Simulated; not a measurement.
# How bonds meet in NaFeSi₂O₆ glass

A NaFeSi₂O₆ glass at 2.79 g/cm³. 120 atoms were held at 4500 K as a melt, then quenched to 300 K at 10 K/ps, with the pair potential of Pedone and co-workers (2006). After that cell and atoms were relaxed with PBE.

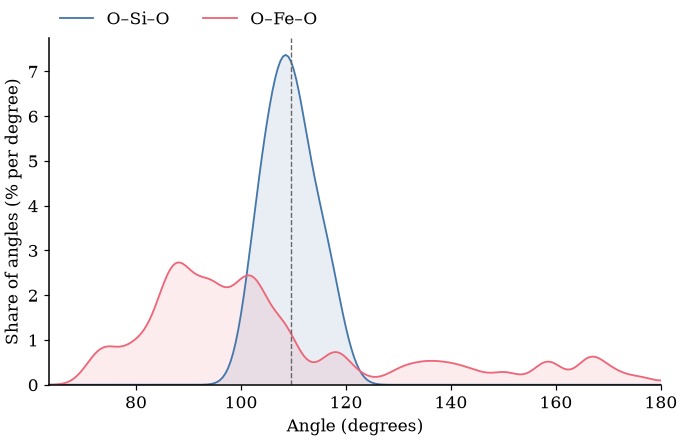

The O–Si–O angles average 109.4° with a standard deviation of 4.6°; every Si atom has four neighbours, and a regular tetrahedron has 109.5° (dashed). The O–Fe–O angles average 106.4° with a standard deviation of 25.8°; 6 of the 12 Fe atoms have five neighbours, 4 four and 2 six, counted to 2.5 Å. The curves are smoothed by 2.5°.

Values given without a source come from calculations.

Cost of the run (cell relaxation, PBE, spin-polarised, NaFeSi2O6, 120 atoms, k-mesh 1×1×1, cutoff 420 eV): 21 min of wall time on 8 threads of Intel Xeon at 2.70GHz, shared host.
